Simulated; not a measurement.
# Simulated scanning tunnelling microscopy of Pd(322)

Constant-current images of Pd(322), simulated with PBE, 22 × 6 k-points in the plane, at a sample bias of −1 V and +1 V. Heights count from the topmost atom.

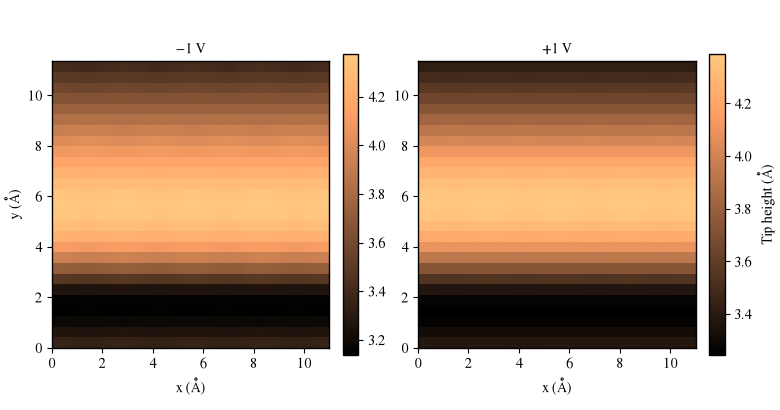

At −1 V, where electrons tunnel out of filled states of the sample, the tip stands highest along rows of Pd atoms, the edges of this face's steps, and its height varies by 1.24 Å. At +1 V, where electrons tunnel into empty states of the sample, the tip stands highest along rows of Pd atoms, the edges of this face's steps, and its height varies by 1.14 Å. Both polarities show the maximum at the same kind of site. The images rest on the density of states at the tip's centre (Tersoff–Hamann), without a real tip's shape or forces.

Run time: 5.3 min on 4 threads of Intel Xeon Platinum 8488C (Sapphire Rapids), shared host (SCF and DOS, PBE, Pd, 20 atoms, k-mesh 22×6×1, cutoff 420 eV).
